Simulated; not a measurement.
Single-point calculation, with input and output: BN

- system: BN (F-43m, 2 atoms in the cell)
- method: DFT, PBE, plane waves, PAW, no spin polarisation

The structure was built on a prototype by a generator. Some settings of this run were made unusual or wrong on purpose. The geometry comes from this level: r2SCAN.

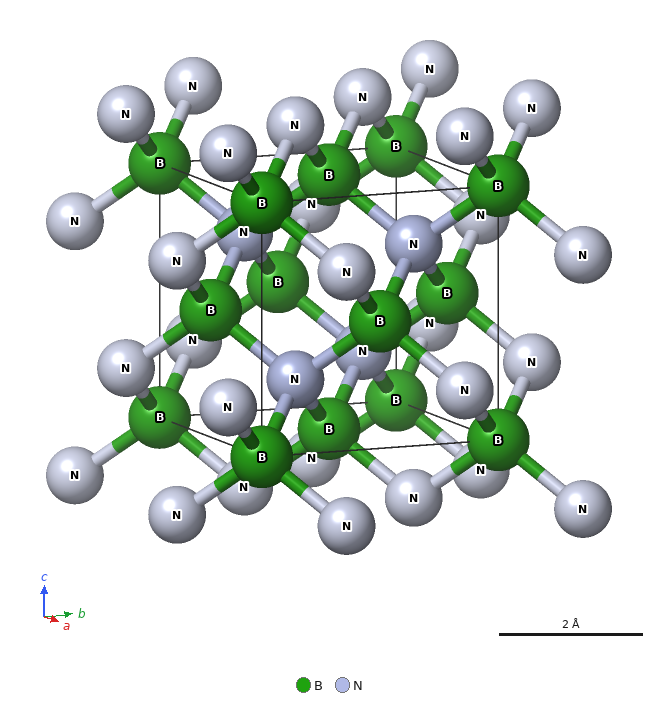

Fig. 1: The structure (ball-and-stick view of the cell 4 times as large as that of the calculation, set on its symmetry axes, seen slightly off an axis; neighbours outside the cell are drawn fainter). An atom can appear more than once, as a periodic image. Near neighbours in the periodic cell (some may lie outside the picture): B has 4 N at 1.56 Å; N has 4 B at 1.56 Å.

### Input file
```yaml
crystal:
  lattice:
    - [0.0, 1.8048254497, 1.8048254497]
    - [1.8048254497, 0.0, 1.8048254497]
    - [1.8048254497, 1.8048254497, 0.0]
  atoms:
    - { symbol: B, position: [0.0, 0.0, 0.0] }
    - { symbol: "N", position: [0.25, 0.25, 0.25] }
kpoints:
  mp_grid: { grid: [8, 8, 8] }
hamiltonian:
  xc: pbe
scf:
  occupations: { method: fixed }
output:
  optics:
    e_range: [0.5, 6]
    de: 0.2
    sigma: 0.4
    scissors: -7.5
    scheme: fermi_dirac
    bands: { spectra_wanted_up_to: 6 }
```

Hardware: 4 threads of AMD EPYC (Zen 5), 16 GiB of memory available, shared host.

Launch command:
```bash
dft run input.yaml --threads 4 --pin off --max-ram 3686MiB --backend cpu --events-out ev --progress --plain --runs-dir out
```

### The program's output
```
Engine: dft, x86_64-unknown-linux-gnu
Pseudopotentials: kind: paw
Pseudopotential: B, paw, valence charge 3, recommended cutoff 420 eV (normal), B.paw
Pseudopotential: N, paw, valence charge 5, recommended cutoff 420 eV (normal), N.paw
Functional definition: PBE
  parameter kappa = 0.804
  parameter beta = 0.06672455060314922
  exchange = pbe_x(kappa = kappa, mu = beta*pi^2/3)
  correlation = pbe_c(beta = beta)
Crystal: 2 atoms, lattice volume = 11.758 Å³
Basis set: ecut = 420 eV, 259 PW (Γ)
Bands: 8, of which v1, the nominal top of the filled ones, is band 4 counted from 1 (3 counted from 0)
Symmetry: 24 space group operations
Space group: F-43m (ITA 216), of the structure as read, at distance tolerance 2.3e-5 Å
k-points: 29 of 512 (time reversal used)
Non-local potential: B, projectors of the file, l = 0: 2, l = 1: 2, l = 2: 1
Non-local potential: N, projectors of the file, l = 0: 2, l = 1: 2, l = 2: 1
PAW form: soft (Blöchl's): semilocal exchange-correlation on the pseudo side does not see the compensation charge
PAW one-centre angular grid: B, 110 points (default); XC on 64 Gauss nodes
PAW one-centre angular grid: N, 110 points (default); XC on 64 Gauss nodes
Initial density: superposition of atomic densities (neutral atoms: chi_scale 0, normalization atom), corrected by the library's trained network
Initial wavefunctions: pseudopotential atomic-orbital guess
Functional: x = pbe(κ = 0.804, μ = 0.2195149727645171), c = pbe(β = 0.06672455060314922)
SCF iter   1: F=—  HF=-542.273201 eV  |F-HF|=—  |Δ(HF+E_count)|=         —  Δρ=1.54e-3  dr2=1.35e-4  ethr=1.77e-3  ⟨swp⟩=3.8  Hψ=1324  notcnv=0  defer=45
preconditioner: auto → none  [insulator: Δε(μ)=4.478 eV  Ē_g=20.077 eV  n_scr=0 (ndim 8)  ℏωp=30.6 eV  f_vac=0.000  ε∞_Penn≈3.3]
SCF iter   2: F=—  HF=-542.273320 eV  |F-HF|=—  |Δ(HF+E_count)|=   1.20e-4  Δρ=8.24e-4  dr2=2.24e-5  ethr=1.69e-6  ⟨swp⟩=2.1  Hψ=632  notcnv=0  defer=51
SCF iter   3: F=—  HF=-542.273369 eV  |F-HF|=—  |Δ(HF+E_count)|=   4.81e-5  Δρ=3.51e-4  dr2=5.49e-6  ethr=2.80e-7  ⟨swp⟩=2.2  Hψ=336  notcnv=0  defer=25
SCF iter   4: F=—  HF=-542.273383 eV  |F-HF|=—  |Δ(HF+E_count)|=   1.43e-5  Δρ=2.27e-5  dr2=1.77e-8  ethr=6.86e-8  ⟨swp⟩=2.4  Hψ=338  notcnv=0
SCF iter   5: F=—  HF=-542.273384 eV  |F-HF|=—  |Δ(HF+E_count)|=   1.54e-6  Δρ=7.50e-6  dr2=1.63e-9  ethr=2.22e-10  ⟨swp⟩=2.1  Hψ=300  notcnv=0
SCF iter   6: F=—  HF=-542.273384 eV  |F-HF|=—  |Δ(HF+E_count)|=   4.21e-9  Δρ=7.98e-7  dr2=3.06e-11  ethr=2.04e-11  ⟨swp⟩=2.1  Hψ=340  notcnv=0
SCF iter   7: F=-542.273384 eV  HF=-542.273384 eV  |F-HF|=9.09e-13  |Δ(HF+E_count)|=  4.77e-12  Δρ=2.45e-7  dr2=2.84e-12  ethr=1.00e-12  ⟨swp⟩=2.9  Hψ=762  notcnv=0
SCF 1 converged in 7 iterations: F = -542.273384 eV  dr2 = 2.84e-12
  greatest PAW one-centre occupation: 0.787 electrons in one spin orbital (limit 2), on the N atom at site 1 (counted from 0), in its partial waves of l = 0
NSCF: frozen V_eff on 29 k-points
Optics k sum: 0 of 29 k-points
Optics k sum: 2 of 29 k-points
Optics k sum: 3 of 29 k-points
Optics k sum: 5 of 29 k-points
Optics k sum: 6 of 29 k-points
Optics k sum: 8 of 29 k-points
Optics k sum: 9 of 29 k-points
Optics k sum: 11 of 29 k-points
Optics k sum: 12 of 29 k-points
Optics k sum: 14 of 29 k-points
Optics k sum: 15 of 29 k-points
Optics k sum: 16 of 29 k-points
Optics k sum: 18 of 29 k-points
Optics k sum: 19 of 29 k-points
Optics k sum: 21 of 29 k-points
Optics k sum: 22 of 29 k-points
Optics k sum: 24 of 29 k-points
Optics k sum: 25 of 29 k-points
Optics k sum: 27 of 29 k-points
Optics k sum: 28 of 29 k-points
Optics k sum: 29 of 29 k-points
Optics k sum: 0 of 29 k-points
Optics k sum: 2 of 29 k-points
Optics k sum: 3 of 29 k-points
Optics k sum: 5 of 29 k-points
Optics k sum: 6 of 29 k-points
Optics k sum: 8 of 29 k-points
Optics k sum: 9 of 29 k-points
Optics k sum: 11 of 29 k-points
Optics k sum: 12 of 29 k-points
Optics k sum: 14 of 29 k-points
Optics k sum: 15 of 29 k-points
Optics k sum: 16 of 29 k-points
Optics k sum: 18 of 29 k-points
Optics k sum: 19 of 29 k-points
Optics k sum: 21 of 29 k-points
Optics k sum: 22 of 29 k-points
Optics k sum: 24 of 29 k-points
Optics k sum: 25 of 29 k-points
Optics k sum: 27 of 29 k-points
Optics k sum: 28 of 29 k-points
Optics k sum: 29 of 29 k-points
output.optics: what the bands over the 11 summed would add to eps1, eps2 and the energy-loss function is held between a lower and an upper bound (4 Lanczos steps). eps1, eps2 and their loss function (loss_summed_bands) are given on every row as the summed bands alone make them. Along an axis, on a row where the two bounds hold the loss function to about 1 % of the greater of itself and 0.5 % of |1/eps|, its cell (loss_completed) is given, with the completed eps1 and eps2 that it is formed of (a cell that is left empty reads nan in the table and null in the record). The two bounds hold it so along every axis on all 28 rows up to 6.000 eV. The run works to bound the rows up to 6.000 eV and no higher ones: a peak of the loss function over that energy may be left empty with no warning. To have the run work for it, set output.optics.bands.spectra_wanted_up_to to a higher energy. perfect_screening_sum, loss_f_sum_n_eff and, beside carriers, perfect_screening_limit are those of loss_summed_bands: over the bounded function the two sums would run over rows that are not all bounded, and lack what the bands left out lay past the top of the energy grid. Bounded is said of the bands left out alone, which are those that the basis at basis.ecutwfc holds: it says nothing of that cutoff, of the k-point mesh, of what the sum inside its cells errs by (eps2_relative_error), of the factors of all_electron_strengths, nor of how far the SCF is converged. The bands left out are taken at the k-points, and what their mean over the points' cells stands off that by is in neither bound: the run's estimate of it, which the test of a row counts in, is 0.02 % of |eps| at the most among the values given; where the mean stood off by over 0.5 % the points' spread read 0.1 to 3 times that
SCF converged after 7 iterations
Free energy (F): -542.273384 eV
Harris-Foulkes:  -542.273384 eV  (|F-HF|=9.09e-13)
Internal energy: -542.273384 eV  (E = F + TS)
E sigma→0 (E₀):  -542.273384 eV
Fermi energy:    11.251395 eV
--- Per-component energies (eV) ---
  E_band       = 26.838668
  E_kinetic    = 185.884845
  E_local      = -174.866471  (includes V_loc(G=0)·N_el)
  E_nonlocal   = 56.620742
  E_hartree    = 48.994775
  E_xc         = -93.512849
  E_vxc        = -116.317381  (∫ρ·V_xc dr)
  E_paw        = -206.478794  (= ΣΔE_a)
  E_vpaw       = -22.472722  (= ΣTr[D̂ρ^β])
  E_aug_tail   = 0.000104  (compensation charges beyond the density's cutoff)
  E_ewald      = -358.915736
  E_smearing   = -0.000000  (= −TS)
  E_closure    = 0.000000  (closes the sum)
  Σ components = -542.273384   (vs F -542.273384, Δ=0.00e0)
--- Band table (eV; the first three rows and the last of 29) ---
  k-point 0: bands = ["-9.0309", "11.2514", "11.2514", "11.2514", "20.1034", "20.1034", "20.1034", "21.6453"]
  k-point 1: bands = ["-8.6503", "9.3721", "10.8707", "10.8707", "20.4761", "20.6760", "20.6760", "22.8306"]
  k-point 2: bands = ["-7.5460", "5.7573", "10.1193", "10.1193", "20.9399", "21.6273", "21.6273", "24.8704"]
  k-point 28: bands = ["-3.1047", "3.6458", "4.2547", "4.7180", "20.8761", "24.6004", "25.7900", "25.9788"]
```

### File optics_head.txt
```
# E[eV]	eps2_xx	eps2_yy	eps2_zz	eps2_xy	eps2_xz	eps2_yz	eps1_xx	eps1_yy	eps1_zz	eps1_xy	eps1_xz	eps1_yz	loss_summed_bands_xx	loss_summed_bands_yy	loss_summed_bands_zz	eps1_completed_xx	eps1_completed_yy	eps1_completed_zz	eps2_completed_xx	eps2_completed_yy	eps2_completed_zz	loss_completed_xx	loss_co
# format = dft-optics/6
# eps_inf(xx yy zz) = 11.402797 11.402797 11.402797
# eps_inf_bands = all
# eps_inf_summed_bands(xx yy zz) = 11.330352 11.330352 11.330352
# eps_inf_completed(xx yy zz) = 11.402797 11.402797 11.402797
# k_sum = mesh_cells
# eps2_relative_error = 0.0014
# eps_inf_relative_error = 0.0048
# f_sum_n_eff(xx yy zz) = 6.259427 6.259427 6.259427 of n_electrons = 8.000000
# f_sum_n_eff_momentum_only(xx yy zz) = 6.739425 6.739425 6.739425
# loss_f_sum_n_eff(xx yy zz) = 3.104412 3.104412 3.104412
# perfect_screening_sum(xx yy zz) = 0.911741 0.911741 0.911741
# perfect_screening_sum_on_rows(xx yy zz) = 0.911741 0.911741 0.911741
# the maxima of the summed bands' own loss function (the loss_summed_bands columns) are measured between the rows too: peak_sampling_summed_bands says what part of their heights the rows count for, and missed_extrema_summed_bands lists those of which they count for under four fifths, the half width
# peak_sampling_summed_bands_xx(least_part_sampled least_sampled_at_ev n_extrema n_missed) = none
# peak_sampling_summed_bands_yy(least_part_sampled least_sampled_at_ev n_extrema n_missed) = none
# peak_sampling_summed_bands_zz(least_part_sampled least_sampled_at_ev n_extrema n_missed) = none
# peak_sampling_completed and missed_extrema_completed say the same of the loss function that is bounded in the bands left out (the loss_completed columns), of its maxima between two points that are bounded alone
# peak_sampling_completed_xx(least_part_sampled least_sampled_at_ev n_extrema n_missed) = none
# peak_sampling_completed_yy(least_part_sampled least_sampled_at_ev n_extrema n_missed) = none
# peak_sampling_completed_zz(least_part_sampled least_sampled_at_ev n_extrema n_missed) = none
# n_bands = 11
# n_bands_set_by = photon_energy
# the loss_summed_bands columns' heights are not shown to be converged in n_bands (drawn for output.optics.bands)
# valid_up_to_ev = 13.091570
# least_direct_gap_ev = 8.852012e0 at k(fractional) = 0.000000 0.000000 0.000000, k_point = 0, channel = 0, bands = 3 4 (counted from 0)
# evaluated_top_ev = 51.200000
# all_electron_strengths = true
# band_completion = completed
# the eps1, eps2 and loss_summed_bands columns, and eps_inf_summed_bands or eps1_interband_at_0, are the summed bands' own on every row. eps_inf is eps_inf_completed where that is given along all three axes. loss_summed_bands is the loss function of that eps1 and eps2 (beside carriers the total's).
# response = whole
# tolerance = 0.01
# method = lanczos_chains
# lanczos_steps = 4
# chains_run = together
# ended_by = wanted_rows_settled
# boundable_up_to_ev = 14.291570
# wanted_up_to_ev = 6.000000
# the run works to bound the rows up to wanted_up_to_ev and no higher ones, so that a peak of the completed columns over that energy may read nan with no warning: a higher spectra_wanted_up_to under output.optics.bands (a deck at auto types it in the place of auto) has the run work for it too
# change_inside_cells = 0.0002 (estimated)
# the bands left out are taken at the k-points, and what their mean over the points' cells stands off that by is in neither bound: this much, as a part of |eps| at the most among the values given, which the test of a row counts in (under method = linear_solves it holds an estimate of how far a sum a
# bound_at_0(xx yy zz) = bounded bounded bounded
# rows_by_bound_xx(bounded bounds_too_wide limited_by_band_error limited_by_mesh_spread above_boundable_range not_finite) = 28 0 0 0 0 0
# rows_by_bound_yy(bounded bounds_too_wide limited_by_band_error limited_by_mesh_spread above_boundable_range not_finite) = 28 0 0 0 0 0
# rows_by_bound_zz(bounded bounds_too_wide limited_by_band_error limited_by_mesh_spread above_boundable_range not_finite) = 28 0 0 0 0 0
# bounded_ranges_ev_xx = 0.600000-6.000000
# bounded_ranges_ev_yy = 0.600000-6.000000
# bounded_ranges_ev_zz = 0.600000-6.000000
```

### Outcome

- outcome: converged
- space group (tolerance 0.01 Å): F-43m (216)
- electrons treated: 8
- free energy: −542.2734 eV
- Fermi energy: 11.251 eV
- gap on the k-point mesh: 4.48 eV
- wall time: 0.6 s (CPU time 1.8 s)
- peak memory: 0.36 GiB

### Diagnosis

Some settings of this run were drawn to be unusual or wrong. It converged; results that depend on the unusual settings are not reference values.
